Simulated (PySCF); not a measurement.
## Geometry relaxation of SiH5OF

- system: SiH5OF
- method: RKS PBE0-D4/def2-TZVP, density fitting (PySCF 2.14.0)

The geometry is a transition state displaced along its imaginary mode. The reaction was set up to form Si1–H7 and F2–H6 and to break Si1–F2 and H6–H7 (atoms counted from 1 in the order of the input); sticks are drawn by distance alone.

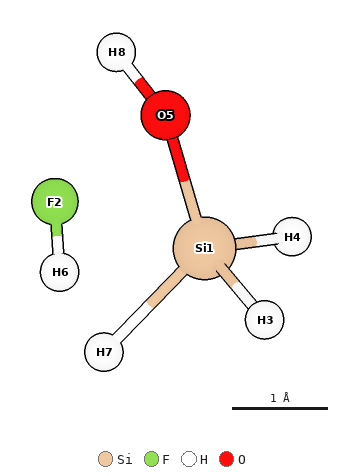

**Figure 1.** The structure as given in the input (ball-and-stick view, seen at a tilt; atoms are numbered from 1 in the order of the input). Bond lengths as drawn: F–H 0.83 Å, H–O 0.96 Å, H–Si 1.44 to 1.55 Å and O–Si 1.63 Å.

**Summary**

```csv
quantity,value
outcome,converged
total energy,−12718.2880 eV
largest force (length of the vector) at the end,0.004 eV/Å
hardware,"4 threads of Intel Xeon, 31 GiB of memory available, shared host"
wall time,97 s (CPU time 5.5 min)
peak memory,1.3 GiB
```

**Input file**
```python
import json, numpy as np
from pyscf import gto, scf, dft, mp, cc
EV, BOHR = 27.211386245988, 0.529177210903
mol = gto.M(atom="""
Si -0.317510 0.396519 -0.329555
F 0.236548 -1.464140 0.741997
H -0.428211 1.286890 -1.457073
H -1.661675 0.160931 0.275430
O 0.775640 1.141690 0.630306
H 0.214032 -1.413488 -0.088975
H 0.079840 -0.823467 -1.197328
H 1.101335 0.715064 1.425298
""", basis="def2-tzvp", charge=0, spin=0, max_memory=7225, verbose=0)
def mean_field(mol, dm=None):
    mf = dft.RKS(mol, xc="pbe0").density_fit()
    mf.conv_tol = 1e-9; mf.grids.level = 4
    mf.kernel(dm0=dm)
    if not mf.converged: mf = mf.newton().run(mf.mo_coeff, mf.mo_occ)
    assert mf.converged
    return mf
def d4(mol):
    from pyscf.dispersion.dftd4 import DFTD4Dispersion
    real = gto.M(atom=[(mol.atom_pure_symbol(i), mol.atom_coord(i)) for i in range(8)], unit='B', charge=mol.charge, spin=None, basis='def2-svp', verbose=0)
    r = DFTD4Dispersion(real, xc="pbe0", atm=True).get_dispersion(grad=True); return r["energy"], r["gradient"]
def energy_and_gradient(mol, dm=None):
    mf = mean_field(mol, dm); e, g = d4(mol)
    return mf, (mf.e_tot + e) * EV, (mf.nuc_grad_method().kernel()[:8] + g) * EV / BOHR
out = {}
# rational-function steps on a BFGS-updated Hessian; the first Hessian (eV/A^2) comes from GFN2-xTB
H = np.load("h0.npy"); x = mol.atom_coords(unit="A").ravel(); dm = old = None; trust = 0.2; steps = []
for it in range(90):
    mol.set_geom_(x.reshape(-1, 3), unit="A"); mf, e, g = energy_and_gradient(mol, dm); g = g.ravel(); dm = mf.make_rdm1()
    print(f"relax step {it + 1}: E = {e:.6f} eV, largest force component {abs(g).max():.4f} eV/A", flush=True); steps.append([e, x.reshape(-1, 3).tolist(), (-g).reshape(-1, 3).tolist()])
    if abs(g).max() < 0.008: out['converged'] = True; break
    if old is not None:
        s, z = x - old[0], g - old[1]
        if s @ z > 1e-8: H = H + np.outer(z, z) / (s @ z) - np.outer(H @ s, H @ s) / (s @ H @ s)
        trust = max(0.03, trust / 2) if e > old[2] + 1e-4 else min(0.35, trust * 1.3)
    w, V = np.linalg.eigh(H); w = np.maximum(abs(w), 0.08); f = V.T @ g; M = np.diag(np.append(w, 0.0)); M[-1, :-1] = M[:-1, -1] = f
    dx = V @ (-f / (w - np.linalg.eigvalsh(M)[0])); big = np.linalg.norm(dx.reshape(-1, 3), axis=1).max(); dx *= min(1, trust / big)
    old = (x, g, e); x = x + dx
out.update(energy=e, forces=steps[-1][2], positions=steps[-1][1], steps=steps)
out['s2'] = mf.spin_square()[0]; out['nelec'] = mol.nelec
print(f"Total energy {out['energy']:.6f} eV, <S^2> {out['s2']:.4f}")
json.dump(out, open("out.json", "w"), default=float)
```

Launch command:
```bash
OMP_NUM_THREADS=4 python run.py
```

**Output**
```
relax step 1: E = -12716.980442 eV, largest force component 10.2603 eV/A
relax step 2: E = -12717.931195 eV, largest force component 3.3553 eV/A
relax step 3: E = -12718.156574 eV, largest force component 0.6648 eV/A
relax step 4: E = -12718.224255 eV, largest force component 0.6681 eV/A
relax step 5: E = -12718.250475 eV, largest force component 0.6064 eV/A
relax step 6: E = -12718.257892 eV, largest force component 0.5533 eV/A
relax step 7: E = -12718.259861 eV, largest force component 0.5694 eV/A
relax step 8: E = -12718.276249 eV, largest force component 0.1070 eV/A
relax step 9: E = -12718.278123 eV, largest force component 0.0980 eV/A
relax step 10: E = -12718.279655 eV, largest force component 0.0927 eV/A
relax step 11: E = -12718.282588 eV, largest force component 0.0804 eV/A
relax step 12: E = -12718.283995 eV, largest force component 0.0582 eV/A
relax step 13: E = -12718.284905 eV, largest force component 0.0474 eV/A
relax step 14: E = -12718.285574 eV, largest force component 0.0872 eV/A
relax step 15: E = -12718.286225 eV, largest force component 0.0462 eV/A
relax step 16: E = -12718.286636 eV, largest force component 0.0733 eV/A
relax step 17: E = -12718.287009 eV, largest force component 0.0280 eV/A
relax step 18: E = -12718.287311 eV, largest force component 0.0399 eV/A
relax step 19: E = -12718.287555 eV, largest force component 0.0352 eV/A
relax step 20: E = -12718.287684 eV, largest force component 0.0205 eV/A
relax step 21: E = -12718.287772 eV, largest force component 0.0261 eV/A
relax step 22: E = -12718.287823 eV, largest force component 0.0170 eV/A
relax step 23: E = -12718.287857 eV, largest force component 0.0093 eV/A
relax step 24: E = -12718.287878 eV, largest force component 0.0165 eV/A
relax step 25: E = -12718.287891 eV, largest force component 0.0130 eV/A
relax step 26: E = -12718.287917 eV, largest force component 0.0121 eV/A
relax step 27: E = -12718.287953 eV, largest force component 0.0223 eV/A
relax step 28: E = -12718.287982 eV, largest force component 0.0184 eV/A
relax step 29: E = -12718.287999 eV, largest force component 0.0136 eV/A
relax step 30: E = -12718.288008 eV, largest force component 0.0036 eV/A
```

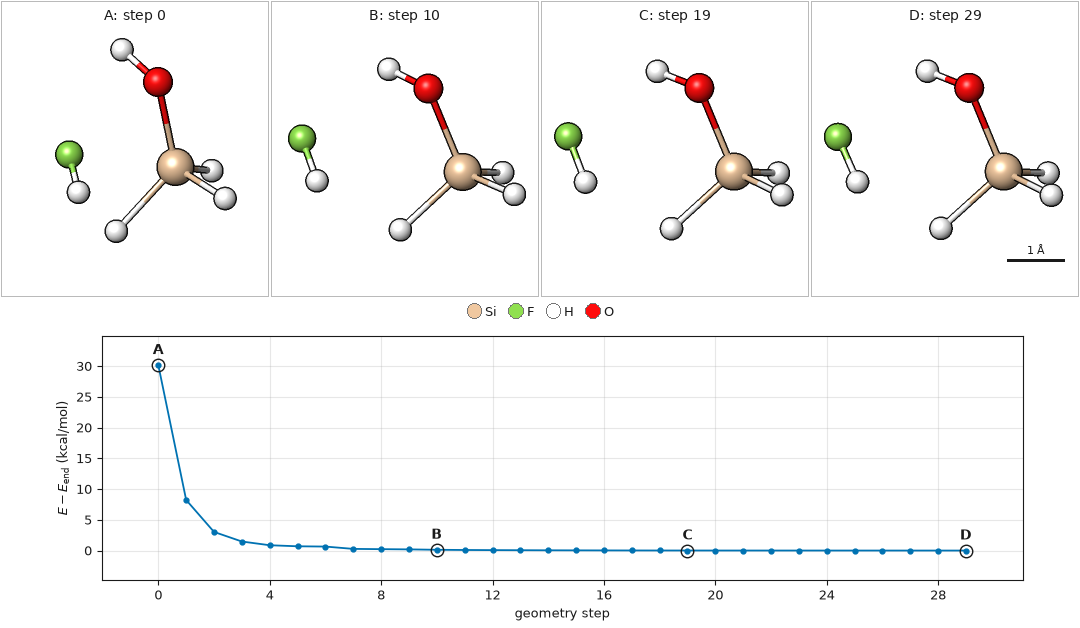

**Figure 2.** Frames of the relaxation (ball-and-stick view, seen at a tilt) above the curves, on which the letters mark them (the first geometry is step 0 here and step 1 in the log).

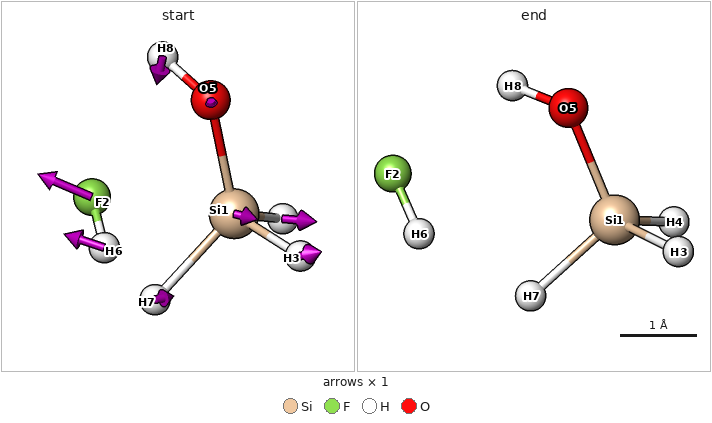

**Figure 3.** Before (left) and after (right) the relaxation, at one scale (ball-and-stick view, seen at a tilt). The pink arrows give the displacements, at true length. Over 29 geometry steps the energy falls by 30.2 kcal/mol. The largest force component goes from 10 to 0.0036 eV/Å. The atom that moves furthest after the best rigid fit is F2 (0.79 Å). Largest moves by element: F 0.79 Å, H 0.59 Å, Si 0.35 Å, O 0.15 Å. Among the contacts that change: F2–H6 0.833 → 0.928 Å, Si1–H7 1.549 → 1.505 Å, Si1–H3 1.441 → 1.479 Å, Si1–H4 1.493 → 1.486 Å. Among the angles that change: H3–Si1–H7 93.9° → 108.3°, O5–Si1–H7 121.1° → 110.5°, Si1–O5–H8 120.7° → 116.3°. (Atoms are counted from 1 in the order of the input.)

```
Total energy -12718.288008 eV, <S^2> 0.0000
```

**Trajectory as extended XYZ (Å, eV, eV/Å), 13 of the 30 frames kept, from step=1 to step=30**
```
8
Properties=species:S:1:pos:R:3:forces:R:3 step=1 energy=-12716.98044
Si   -0.3175    0.3965   -0.3296   -0.6006   0.8747  -0.7171
F     0.2365   -1.4641    0.7420    0.5214  -1.5464  10.2603
H    -0.4282    1.2869   -1.4571   -0.2177   0.8376  -0.4632
H    -1.6617    0.1609    0.2754    0.2567  -0.0285  -0.0841
O     0.7756    1.1417    0.6303    0.1822  -0.0913   0.0288
H     0.2140   -1.4135   -0.0890    0.0997  -0.6525  -8.6154
H     0.0798   -0.8235   -1.1973   -0.1104   0.6647  -0.2968
H     1.1013    0.7151    1.4253   -0.1314  -0.0582  -0.1120
8
Properties=species:S:1:pos:R:3:forces:R:3 step=3 energy=-12718.15657
Si   -0.3543    0.5514   -0.4544    0.1683  -0.3645  -0.2552
F     0.3102   -1.6855    0.9740    0.1179  -0.3512   0.6233
H    -0.5488    1.5432   -1.5322    0.0229   0.0353   0.0004
H    -1.6372    0.2113    0.2114    0.0251   0.0356  -0.0752
O     0.7772    1.1530    0.5652    0.0659  -0.1851   0.2915
H     0.2999   -1.6305    0.0439    0.0246  -0.0386  -0.1844
H     0.1547   -0.7476   -1.1402   -0.2811   0.6648   0.0025
H     0.9985    0.6050    1.3329   -0.1433   0.2044  -0.4027
8
Properties=species:S:1:pos:R:3:forces:R:3 step=6 energy=-12718.25789
Si   -0.3748    0.6434   -0.5028    0.2960  -0.0596   0.3445
F     0.3849   -1.8663    1.0858    0.0654   0.0230  -0.3667
H    -0.4565    1.6525   -1.5718    0.0238   0.1311  -0.0347
H    -1.6966    0.4272    0.1390    0.0023   0.0270  -0.0335
O     0.7932    1.1104    0.5695   -0.1392  -0.5533   0.2563
H     0.3617   -1.7618    0.1549   -0.0302  -0.0522   0.4132
H     0.0187   -0.6575   -1.1493   -0.0423  -0.0107  -0.0419
H     0.9848    0.4609    1.2725   -0.1766   0.4942  -0.5368
8
Properties=species:S:1:pos:R:3:forces:R:3 step=8 energy=-12718.27625
Si   -0.4025    0.6285   -0.5259    0.0145   0.0911  -0.1018
F     0.5039   -1.8941    1.1397    0.0519   0.0253   0.0514
H    -0.4462    1.6540   -1.5966   -0.0197  -0.0608   0.0545
H    -1.7458    0.4189    0.0730    0.0093   0.0103  -0.0107
O     0.7208    1.1295    0.5568   -0.0226   0.0627  -0.0481
H     0.4764   -1.7953    0.2183   -0.0365  -0.0110  -0.0486
H     0.0075   -0.6748   -1.1527   -0.0134  -0.0239  -0.0035
H     0.9029    0.5397    1.2892    0.0163  -0.0946   0.1070
8
Properties=species:S:1:pos:R:3:forces:R:3 step=11 energy=-12718.28259
Si   -0.4365    0.6270   -0.5567   -0.0014  -0.0305   0.0546
F     0.6393   -1.8620    1.2001    0.0330   0.0451  -0.0155
H    -0.4042    1.6485   -1.6249    0.0063   0.0016  -0.0075
H    -1.8123    0.4741   -0.0132    0.0194   0.0081  -0.0219
O     0.6542    1.0804    0.5818    0.0095  -0.0804   0.0537
H     0.5825   -1.7837    0.2779   -0.0338  -0.0324  -0.0130
H    -0.0592   -0.7014   -1.1570    0.0054   0.0242   0.0282
H     0.8232    0.4509    1.2906   -0.0388   0.0636  -0.0797
8
Properties=species:S:1:pos:R:3:forces:R:3 step=13 energy=-12718.28491
Si   -0.4512    0.6144   -0.5725    0.0232   0.0325   0.0145
F     0.7081   -1.8153    1.2193    0.0187   0.0136  -0.0474
H    -0.3652    1.6250   -1.6512   -0.0045  -0.0179   0.0264
H    -1.8476    0.4890   -0.0780    0.0146  -0.0017  -0.0172
O     0.6070    1.0603    0.5980   -0.0199   0.0324  -0.0291
H     0.6347   -1.7696    0.2954   -0.0228  -0.0248   0.0312
H    -0.0690   -0.7207   -1.1489    0.0005  -0.0144   0.0198
H     0.7602    0.4277    1.3047   -0.0095  -0.0199   0.0011
8
Properties=species:S:1:pos:R:3:forces:R:3 step=15 energy=-12718.28622
Si   -0.4437    0.6058   -0.5852   -0.0368   0.0035  -0.0412
F     0.7264   -1.7779    1.2329    0.0243  -0.0133   0.0167
H    -0.3314    1.5922   -1.6831    0.0015  -0.0096   0.0199
H    -1.8589    0.4776   -0.1423    0.0462  -0.0021  -0.0126
O     0.5680    1.0848    0.6113   -0.0154   0.0008   0.0113
H     0.6503   -1.7683    0.3087   -0.0264  -0.0002  -0.0073
H    -0.0315   -0.7399   -1.1188   -0.0072   0.0146   0.0096
H     0.7156    0.4463    1.3148    0.0142   0.0067   0.0038
8
Properties=species:S:1:pos:R:3:forces:R:3 step=18 energy=-12718.28731
Si   -0.4557    0.6116   -0.5860    0.0114   0.0147   0.0167
F     0.7862   -1.7775    1.2340    0.0113   0.0014  -0.0399
H    -0.3377    1.6052   -1.6750    0.0011   0.0011  -0.0064
H    -1.8747    0.4586   -0.1741   -0.0054  -0.0016   0.0015
O     0.5220    1.1026    0.6347   -0.0113  -0.0130  -0.0139
H     0.6779   -1.7751    0.3123   -0.0144   0.0038   0.0395
H    -0.0128   -0.7256   -1.1106    0.0068  -0.0084  -0.0084
H     0.7095    0.4482    1.3134    0.0005   0.0027   0.0112
8
Properties=species:S:1:pos:R:3:forces:R:3 step=20 energy=-12718.28768
Si   -0.4584    0.6175   -0.5818    0.0050   0.0023   0.0013
F     0.8152   -1.7697    1.2247    0.0047  -0.0052  -0.0180
H    -0.3349    1.6178   -1.6642    0.0005   0.0017  -0.0008
H    -1.8823    0.4482   -0.1926   -0.0001  -0.0027   0.0023
O     0.4957    1.1100    0.6556    0.0056  -0.0119   0.0153
H     0.6817   -1.7700    0.3067   -0.0065   0.0114   0.0205
H     0.0054   -0.7119   -1.1099    0.0009  -0.0056  -0.0014
H     0.6931    0.4536    1.3301   -0.0103   0.0107  -0.0190
8
Properties=species:S:1:pos:R:3:forces:R:3 step=23 energy=-12718.28786
Si   -0.4617    0.6237   -0.5790   -0.0025  -0.0049   0.0029
F     0.8300   -1.7575    1.2173    0.0011  -0.0062   0.0081
H    -0.3439    1.6322   -1.6541   -0.0002   0.0016  -0.0039
H    -1.8850    0.4372   -0.1943    0.0017   0.0011  -0.0017
O     0.4836    1.1157    0.6651    0.0021  -0.0086   0.0078
H     0.6764   -1.7506    0.3027   -0.0014   0.0073  -0.0093
H     0.0148   -0.6991   -1.1145    0.0004   0.0015   0.0045
H     0.6833    0.4547    1.3342   -0.0014   0.0090  -0.0086
8
Properties=species:S:1:pos:R:3:forces:R:3 step=25 energy=-12718.28789
Si   -0.4624    0.6274   -0.5787    0.0013   0.0029  -0.0002
F     0.8254   -1.7535    1.2159    0.0002  -0.0037   0.0011
H    -0.3487    1.6354   -1.6552    0.0004  -0.0016   0.0010
H    -1.8845    0.4370   -0.1926   -0.0008   0.0010  -0.0003
O     0.4834    1.1222    0.6642   -0.0060   0.0051  -0.0130
H     0.6700   -1.7411    0.3014    0.0004   0.0047  -0.0034
H     0.0177   -0.6942   -1.1135    0.0000  -0.0017   0.0025
H     0.6858    0.4609    1.3317    0.0043  -0.0058   0.0124
8
Properties=species:S:1:pos:R:3:forces:R:3 step=28 energy=-12718.28798
Si   -0.4653    0.6321   -0.5812   -0.0032   0.0044  -0.0044
F     0.8206   -1.7455    1.2132   -0.0012   0.0006  -0.0184
H    -0.3484    1.6328   -1.6644    0.0006  -0.0035   0.0051
H    -1.8886    0.4425   -0.1990    0.0007   0.0003  -0.0006
O     0.4758    1.1354    0.6613    0.0028  -0.0004   0.0029
H     0.6684   -1.7175    0.2979    0.0019   0.0007   0.0180
H     0.0180   -0.6923   -1.1066    0.0005  -0.0029   0.0000
H     0.6769    0.4809    1.3362   -0.0026   0.0017  -0.0029
8
Properties=species:S:1:pos:R:3:forces:R:3 step=30 energy=-12718.28801
Si   -0.4682    0.6323   -0.5835   -0.0010  -0.0003  -0.0008
F     0.8286   -1.7394    1.2142   -0.0001   0.0004  -0.0027
H    -0.3460    1.6301   -1.6683   -0.0001  -0.0010   0.0001
H    -1.8931    0.4439   -0.2069    0.0008   0.0004  -0.0008
O     0.4678    1.1386    0.6617    0.0005  -0.0024   0.0036
H     0.6733   -1.7086    0.2997    0.0004  -0.0001   0.0027
H     0.0171   -0.6940   -1.1032   -0.0005   0.0013   0.0006
H     0.6670    0.4856    1.3385   -0.0003   0.0026  -0.0031
```
